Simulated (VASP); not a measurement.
**Workfunction calculation of AlVN (part 1 of 2)**

System: AlVN (interface cell, 12 atoms in the cell).
Method: Kohn-Sham DFT of a periodic cell, PBE, VASP PAW PBE potentials, recommended (VASP 6.6.1).

The run did not end well.

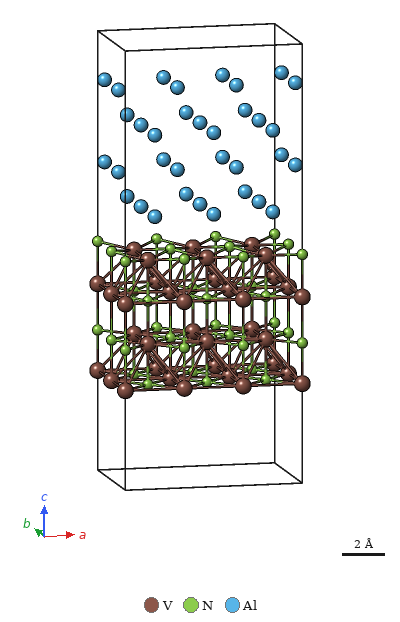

The structure (ball-and-stick view of the 3 × 2 repeat of the cell, with the vacuum cut short, seen slightly off an axis).

INCAR:
```
SYSTEM = AlVN
  PREC = Accurate
  ENCUT = 520
  EDIFF = 1E-6
  ISMEAR = 1
  SIGMA = 0.1
  LREAL = .False.
  LASPH = .True.
  NELM = 120
  ALGO = Normal
  ISIF = 2
  LWAVE = .False.
  LCHARG = .True.
  LDIPOL = .True.
  IDIPOL = 3
  DIPOL = 0.5 0.5 0.450
  GGA = PE
  LELF = .True.
  LVHAR = .True.
  LVACPOTAV = .True.
  KPAR = 4
```

KPOINTS:
```
regular mesh
0
Gamma
  11 11 1
  0 0 0
```

POSCAR:
```
AlVN                                    
1.0
    2.9124880100      0.0000000000      0.0000000000
    0.0000000000      2.9124880100      0.0000000000
    0.0000000000      0.0000000000     26.3833183600
  V               N               Al            
     4     4     4
Selective dynamics
Direct
     0.0000000000000000    0.0000000000000000    0.2274164299999981   F   F   F
     0.5000000000000000    0.5000000000000000    0.3022924631523081   T   T   T
     0.0000000000000000    0.0000000000000000    0.3877602450836825   T   T   T
     0.5000000000000000    0.5000000000000000    0.4574031197145143   T   T   T
     0.5000000000000000    0.5000000000000000    0.2274164299999981   F   F   F
     0.0000000000000000    0.0000000000000000    0.3024651458005711   T   T   T
     0.5000000000000000    0.5000000000000000    0.3816695244768796   T   T   T
     0.0000000000000000    0.0000000000000000    0.4664081270836528   T   T   T
     0.5000000000000000    0.0000000000000000    0.5471788863795783   T   T   T
     0.0000000000000000    0.5000000000000000    0.6225397622974524   T   T   T
     0.5000000000000000    0.0000000000000000    0.6980455574777348   T   T   T
     0.0000000000000000    0.5000000000000000    0.7745116371134391   T   T   T
```

Launch command:
```bash
cat potpaw_PBE.64/V_sv/POTCAR potpaw_PBE.64/N/POTCAR potpaw_PBE.64/Al/POTCAR > POTCAR
mpirun -np 4 vasp_std > vasp.out
```

OSZICAR:
```
N       E                     dE             d eps       ncg     rms          rms(c)
DAV:   1     0.101343811295E+04    0.10134E+04   -0.47343E+04  4296   0.160E+03
DAV:   2     0.269085861783E+01   -0.10107E+04   -0.99080E+03  3940   0.475E+02
DAV:   3    -0.108613050398E+03   -0.11130E+03   -0.10940E+03  4988   0.143E+02
DAV:   4    -0.113644885155E+03   -0.50318E+01   -0.49651E+01  4568   0.291E+01
DAV:   5    -0.113808454363E+03   -0.16357E+00   -0.16287E+00  4864   0.494E+00    0.571E+01
DAV:   6    -0.475660289554E+03   -0.36185E+03   -0.39800E+03  5198   0.177E+02    0.108E+02
DAV:   7    -0.114538577059E+03    0.36112E+03   -0.27184E+03  5898   0.140E+02    0.698E+01
DAV:   8    -0.104320773201E+03    0.10218E+02   -0.13043E+03  5590   0.144E+02    0.330E+01
DAV:   9    -0.203900940083E+03   -0.99580E+02   -0.15788E+03  5416   0.114E+02    0.597E+01
DAV:  10    -0.964432614010E+02    0.10746E+03   -0.46636E+02  5054   0.757E+01    0.214E+01
DAV:  11    -0.128679836298E+03   -0.32237E+02   -0.62860E+02  4888   0.411E+01    0.299E+01
DAV:  12    -0.919452008751E+02    0.36735E+02   -0.14438E+02  4696   0.359E+01    0.140E+01
DAV:  13    -0.921921783493E+02   -0.24698E+00   -0.25203E+01  4536   0.169E+01    0.115E+01
DAV:  14    -0.915624119653E+02    0.62977E+00   -0.41121E+00  4760   0.821E+00    0.972E+00
DAV:  15    -0.912377811907E+02    0.32463E+00   -0.73721E-01  5000   0.411E+00    0.824E+00
DAV:  16    -0.910850312001E+02    0.15275E+00   -0.27704E-01  5152   0.314E+00    0.718E+00
DAV:  17    -0.911672837655E+02   -0.82253E-01   -0.69041E-02  4928   0.138E+00    0.792E+00
DAV:  18    -0.909247642918E+02    0.24252E+00   -0.52389E+00  5144   0.114E+01    0.652E+00
DAV:  19    -0.907637444906E+02    0.16102E+00   -0.14291E+00  4678   0.516E+00    0.430E+00
DAV:  20    -0.907455407952E+02    0.18204E-01   -0.25237E-01  4816   0.259E+00    0.438E+00
DAV:  21    -0.906888598481E+02    0.56681E-01   -0.79614E-02  4636   0.146E+00    0.370E+00
DAV:  22    -0.905517554970E+02    0.13710E+00   -0.48530E-01  4892   0.274E+00    0.119E+00
DAV:  23    -0.905491117907E+02    0.26437E-02   -0.49429E-02  4648   0.971E-01    0.110E+00
DAV:  24    -0.905352733053E+02    0.13838E-01   -0.83060E-02  5084   0.145E+00    0.647E-01
DAV:  25    -0.905301291311E+02    0.51442E-02   -0.12683E-02  4734   0.674E-01    0.378E-01
DAV:  26    -0.905286481787E+02    0.14810E-02   -0.11279E-02  5004   0.500E-01    0.303E-01
DAV:  27    -0.905278071924E+02    0.84099E-03   -0.19325E-02  4740   0.687E-01    0.325E-01
DAV:  28    -0.905274791068E+02    0.32809E-03   -0.16917E-03  4498   0.237E-01    0.299E-01
DAV:  29    -0.905269030668E+02    0.57604E-03   -0.42897E-03  5060   0.314E-01    0.196E-01
DAV:  30    -0.905264064939E+02    0.49657E-03   -0.22494E-03  5074   0.221E-01    0.101E-01
DAV:  31    -0.905266324481E+02   -0.22595E-03   -0.70465E-04  4798   0.151E-01    0.101E-01
DAV:  32    -0.905266813395E+02   -0.48891E-04   -0.99565E-04  4900   0.138E-01    0.638E-02
DAV:  33    -0.905268546542E+02   -0.17331E-03   -0.19198E-04  5036   0.601E-02    0.577E-02
DAV:  34    -0.905269002637E+02   -0.45609E-04   -0.63392E-05  4764   0.439E-02    0.469E-02
DAV:  35    -0.905269225310E+02   -0.22267E-04   -0.26041E-05  4312   0.257E-02    0.264E-02
DAV:  36    -0.905269368440E+02   -0.14313E-04   -0.20620E-05  4132   0.186E-02    0.152E-02
DAV:  37    -0.905269497985E+02   -0.12955E-04   -0.13759E-05  3434   0.164E-02    0.711E-03
DAV:  38    -0.905269569729E+02   -0.71744E-05   -0.34908E-06  3168   0.739E-03    0.583E-03
DAV:  39    -0.905269593222E+02   -0.23493E-05   -0.97152E-07  2556   0.528E-03    0.411E-03
DAV:  40    -0.905269602610E+02   -0.93877E-06   -0.42469E-07  2260   0.316E-03
   1 F= -.90526960E+02 E0= -.90527460E+02  d E =0.149946E-02
```

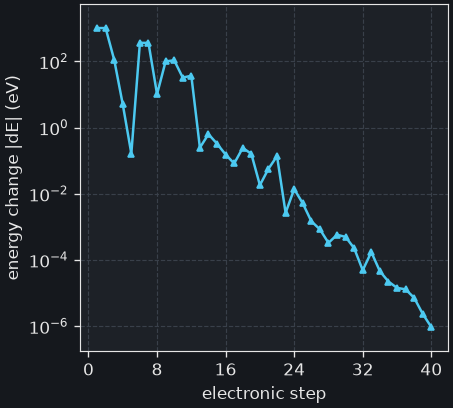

Convergence of the self-consistent field: energy change |dE| against the electronic step. It takes 40 electronic steps. The density is held fixed in the first few steps, and dE rises again when its update begins.

Parts of OUTCAR:
```
SYSTEM = AlVN
   PREC = Accurate
   ENCUT = 520
   EDIFF = 1E-6
   ISMEAR = 1
   LREAL = .False.
   LASPH = .True.
   NELM = 120
   ISIF = 2
   GGA = PE

 ion  position               nearest neighbor table
   1  0.000  0.000  0.227-   6 1.98   5 2.06   5 2.06   5 2.06   5 2.06   2 2.85   2 2.85   2 2.85
                             2 2.85
   2  0.500  0.500  0.302-   5 1.98   6 2.06   6 2.06   6 2.06   6 2.06   7 2.09   1 2.85   1 2.85
                             1 2.85   1 2.85
   3  0.000  0.000  0.388-   7 2.07   7 2.07   7 2.07   7 2.07   8 2.07   6 2.25   4 2.76   4 2.76
                             4 2.76   4 2.76
   4  0.500  0.500  0.457-   7 2.00   8 2.07   8 2.07   8 2.07   8 2.07   3 2.76   3 2.76   3 2.76
                             3 2.76   9 2.78   9 2.78
   5  0.500  0.500  0.227-   2 1.98   1 2.06   1 2.06   1 2.06   1 2.06
   6  0.000  0.000  0.302-   1 1.98   2 2.06   2 2.06   2 2.06   2 2.06   3 2.25
   7  0.500  0.500  0.382-   4 2.00   3 2.07   3 2.07   3 2.07   3 2.07   2 2.09
   8  0.000  0.000  0.466-   4 2.07   4 2.07   4 2.07   4 2.07   3 2.07
   9  0.500  0.000  0.547-   4 2.78   4 2.78  10 2.86  10 2.86  10 2.86  10 2.86
  10  0.000  0.500  0.623-   9 2.86   9 2.86   9 2.86   9 2.86  11 2.87  11 2.87  11 2.87  11 2.87

  11  0.500  0.000  0.698-  10 2.87  10 2.87  10 2.87  10 2.87  12 2.88  12 2.88  12 2.88  12 2.88

  12  0.000  0.500  0.775-  11 2.88  11 2.88  11 2.88  11 2.88

  LATTYP: Found a simple tetragonal cell.
 ALAT       =     2.9124880100
 C/A-ratio  =     9.0586873729

  Lattice vectors:

 A1 = (   2.9124880100,   0.0000000000,   0.0000000000)
 A2 = (   0.0000000000,   2.9124880100,   0.0000000000)
 A3 = (   0.0000000000,   0.0000000000,  26.3833183600)

Analysis of symmetry for initial positions (statically):
=====================================================================
 Subroutine PRICEL returns:
 Original cell was already a primitive cell.

 Routine SETGRP: Setting up the symmetry group for a
 simple tetragonal supercell.

 Subroutine GETGRP returns: Found  4 space group operations
 (whereof  4 operations were pure point group operations)
 out of a pool of 16 trial point group operations.

The static configuration has the point symmetry C_2v.

Analysis of symmetry for dynamics (positions and initial velocities):
=====================================================================
 Subroutine PRICEL returns:
 Original cell was already a primitive cell.

 Routine SETGRP: Setting up the symmetry group for a
 simple tetragonal supercell.

 Subroutine GETGRP returns: Found  4 space group operations
 (whereof  4 operations were pure point group operations)
 out of a pool of 16 trial point group operations.

The dynamic configuration has the point symmetry C_2v.

Analysis of constrained symmetry for selective dynamics:
=====================================================================
 Subroutine PRICEL returns:
 Original cell was already a primitive cell.

 Routine SETGRP: Setting up the symmetry group for a
 simple tetragonal supercell.

 Subroutine GETGRP returns: Found  4 space group operations
 (whereof  4 operations were pure point group operations)
 out of a pool of 16 trial point group operations.

The constrained configuration has the point symmetry C_2v.

 Subroutine INISYM returns: Found  4 space group operations
 (whereof  4 operations are pure point group operations),
 and found     1 'primitive' translations

----------------------------------------------------------------------------------------

                                     Primitive cell

  volume of cell :     223.7988

  direct lattice vectors                    reciprocal lattice vectors
     2.912488010  0.000000000  0.000000000     0.343349053  0.000000000  0.000000000
     0.000000000  2.912488010  0.000000000     0.000000000  0.343349053  0.000000000
     0.000000000  0.000000000 26.383318360     0.000000000  0.000000000  0.037902738

  length of vectors
     2.912488010  2.912488010 26.383318360     0.343349053  0.343349053  0.037902738

  position of ions in fractional coordinates (direct lattice)
     0.000000000  0.000000000  0.227416430
     0.500000000  0.500000000  0.302292463
     0.000000000  0.000000000  0.387760245
     0.500000000  0.500000000  0.457403120
     0.500000000  0.500000000  0.227416430
     0.000000000  0.000000000  0.302465146
     0.500000000  0.500000000  0.381669524
     0.000000000  0.000000000  0.466408127
     0.500000000  0.000000000  0.547178886
     0.000000000  0.500000000  0.622539762
     0.500000000  0.000000000  0.698045557
     0.000000000  0.500000000  0.774511637

  ion indices of the primitive-cell ions
   primitive index   ion index
                 1           1
                 2           2
                 3           3
                 4           4
                 5           5
                 6           6
                 7           7
                 8           8
                 9           9
                10          10
                11          11
                12          12

----------------------------------------------------------------------------------------

 KPOINTS: regular mesh

Automatic generation of k-mesh.
 Grid dimensions read from file:
 generate k-points for:   11   11    1

 Generating k-lattice:

  Cartesian coordinates                     Fractional coordinates (reciprocal lattice)
     0.031213550  0.000000000  0.000000000     0.090909091  0.000000000  0.000000000
     0.000000000  0.031213550  0.000000000     0.000000000  0.090909091  0.000000000
     0.000000000  0.000000000  0.037902738     0.000000000  0.000000000  1.000000000

  Length of vectors
     0.031213550  0.031213550  0.037902738

  Shift w.r.t. Gamma in fractional coordinates (k-lattice)
     0.000000000  0.000000000  0.000000000

 Subroutine IBZKPT returns following result:
 ===========================================

 Found     36 irreducible k-points:

 Following reciprocal coordinates:
            Coordinates               Weight
  0.000000  0.000000  0.000000      1.000000
  0.090909  0.000000  0.000000      2.000000
  0.000000  0.090909  0.000000      2.000000
  0.181818  0.000000  0.000000      2.000000
  0.000000  0.181818  0.000000      2.000000
  0.272727  0.000000  0.000000      2.000000
  0.000000  0.272727  0.000000      2.000000
  0.363636  0.000000  0.000000      2.000000
  0.000000  0.363636  0.000000      2.000000
  0.454545  0.000000  0.000000      2.000000
  0.000000  0.454545  0.000000      2.000000
  0.090909  0.090909  0.000000      4.000000
  0.181818  0.090909  0.000000      4.000000
 -0.090909  0.181818  0.000000      4.000000
  0.272727  0.090909  0.000000      4.000000
 -0.090909  0.272727  0.000000      4.000000
  0.363636  0.090909  0.000000      4.000000
 -0.090909  0.363636  0.000000      4.000000
  0.454545  0.090909  0.000000      4.000000
 -0.090909  0.454545  0.000000      4.000000
  0.181818  0.181818  0.000000      4.000000
  0.272727  0.181818  0.000000      4.000000
 -0.181818  0.272727  0.000000      4.000000
  0.363636  0.181818  0.000000      4.000000
 [... further k-points ...]
   k-points           NKPTS =     36   k-points in BZ     NKDIM =     36   number of bands    NBANDS=     50
   number of dos      NEDOS =    301   number of ions     NIONS =     12
   total plane-waves  NPLWV = 112896
   dimension x,y,z NGX =    24 NGY =   24 NGZ =  196
   dimension x,y,z NGXF=    48 NGYF=   48 NGZF=  392
   ions per type =               4   4   4
   NGX,Y,Z   is equivalent  to a cutoff of  13.70, 13.70, 12.35 a.u.
   NGXF,Y,Z  is equivalent  to a cutoff of  27.40, 27.40, 24.70 a.u.
 SYSTEM =  AlVN
   PREC   = accura    normal or accurate (medium, high low for compatibility)
   ISTART =      0    job   : 0-new  1-cont  2-samecut
   ICHARG =      2    charge: 1-file 2-atom 10-const
   ISPIN  =      1    spin polarized calculation?
   LNONCOLLINEAR =      F non collinear calculations
   LSORBIT =      F    spin-orbit coupling
   LASPH  =      T    aspherical Exc in radial PAW
   ENCUT  =  520.0 eV  38.22 Ry    6.18 a.u.   5.42  5.42 49.06*2*pi/ulx,y,z
   NELM   =    120;   NELMIN=  2; NELMDL= -5     # of ELM steps
   EDIFF  = 0.1E-05   stopping-criterion for ELM
   LREAL  =      F    real-space projection
   EDIFFG = 0.1E-04   stopping-criterion for IOM
   NSW    =      0    number of steps for IOM
   IBRION =     -1    ionic relax: 0-MD 1-quasi-New 2-CG
   NFREE  =      0    steps in history (QN), initial steepest desc. (CG)
   ISIF   =      2    stress and relaxation
   ISYM   =      2    0-nonsym 1-usesym 2-fastsym
   POTIM  = 0.5000    time-step for ionic-motion
   TEBEG  =    0.0;   TEEND  =   0.0 temperature during run
   PSTRESS=    0.0 pullay stress
   NELECT =      84.0000    total number of electrons
   NUPDOWN=      -1.0000    fix difference up-down
   EMIN   =  10.00;   EMAX   =-10.00  energy-range for DOS
   EFERMI =   0.00;   METHOD = LEGACY
   ISMEAR =     1;   SIGMA  =   0.10  broadening in eV -4-tet -1-fermi 0-gaus
   EFERMI_NEDOS =   21; number of points for ismear=-14 and -15
   IALGO  =     38    algorithm
   IMIX   =      4    mixing-type and parameters
     AMIX     =   0.40;   BMIX     =  1.00
     AMIX_MAG =   1.60;   BMIX_MAG =  1.00
  volume/ion in A,a.u.               =      18.65       125.86
  Fermi-wavevector in a.u.,A,eV,Ry     =   1.180906  2.231589 18.973857  1.394539
  Thomas-Fermi vector in A             =   2.317190
   LORBIT       =      0    0 simple, 1 ext, 2 COOP (PROOUT), +10 PAW based schemes
   GGA     = PE    functional components
   LHFCALC =     F    Hartree Fock is set to
   AEXX    =    0.0000 exact exchange contribution
```

Time and hardware: the VASP run behind this lasted 3.5 min of wall time on 4 MPI ranks of AMD EPYC 9R45 (Zen 5). The host was shared with other jobs.
